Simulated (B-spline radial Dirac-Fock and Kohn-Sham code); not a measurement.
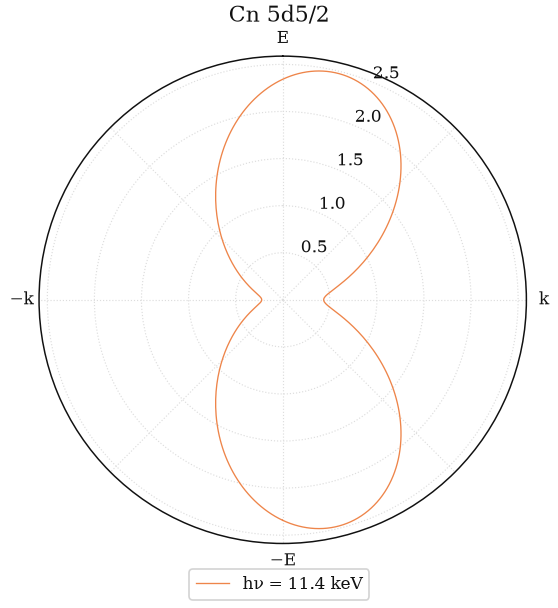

Angular distribution of photoelectrons from O5 (5d5/2) in the plane of the polarisation E (up) and the photon direction k (right), relative to an isotropic one. It refers to atomic Cn. Method: a Dirac–Hartree–Slater potential; 1 + βP₂(cos θ) + (δ + γ cos²θ) sin θ cos φ with E1 and E1–E2 terms (computed with a B-spline radial code).

Q: Is the pattern at 11.4 keV symmetric between forward and backward?

A: No: 45° forward of E it is 1.9 times the value 45° backward, from the non-dipole terms.

Q: What are β, γ and δ at 11.4 keV?

A: β = 1.342, γ = 0.989, δ = 0.106.
